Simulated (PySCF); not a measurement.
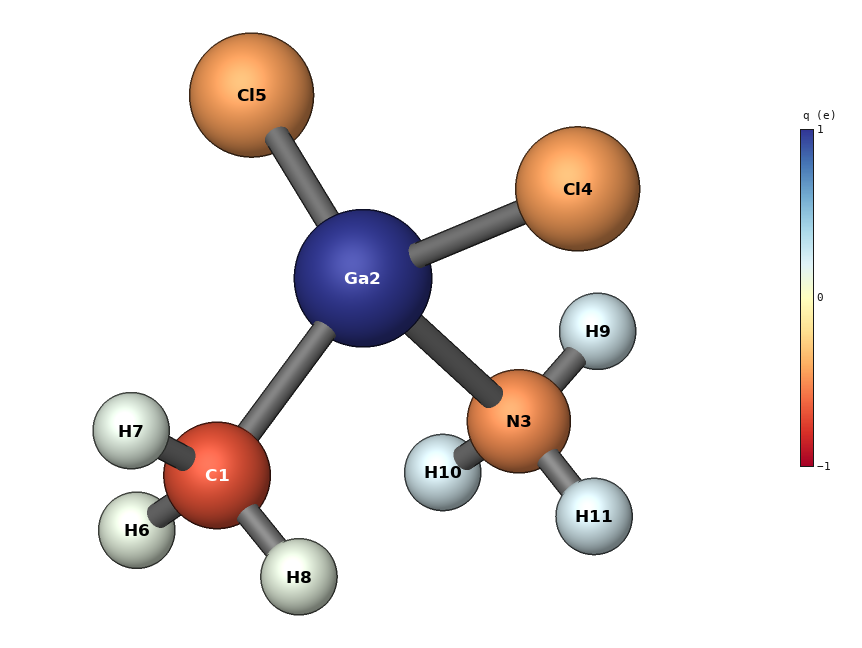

Atoms are coloured by their Mulliken charges. The geometry was computed by an optimisation with GFN2-xTB. No frequency run is at hand to confirm it as a minimum. Properties computed with PBE0/pcSseg-1, gas phase (PySCF 2.14.0).

List the Mulliken charges.

```
atom  value (e)
  C1      −0.68
 Ga2       0.99
  N3      −0.49
 Cl4      −0.44
 Cl5      −0.44
  H6       0.13
  H7       0.14
  H8       0.13
  H9       0.23
 H10       0.22
 H11       0.22
```

Mulliken values depend strongly on the basis set and can even reverse the polarity of a bond. The geometry is semi-empirical. Around Ga such bond lengths and angles can be off by a tenth of an ångström or more and by several degrees, and values that hang on the shape move with them.

Timing: the PBE0/pcSseg-1 NMR shielding run behind this (11 atoms in its input) needed 41 s (wall time) on one thread of Arm Neoverse N1, with a peak memory of 0.8 GiB. The host was shared with other jobs.
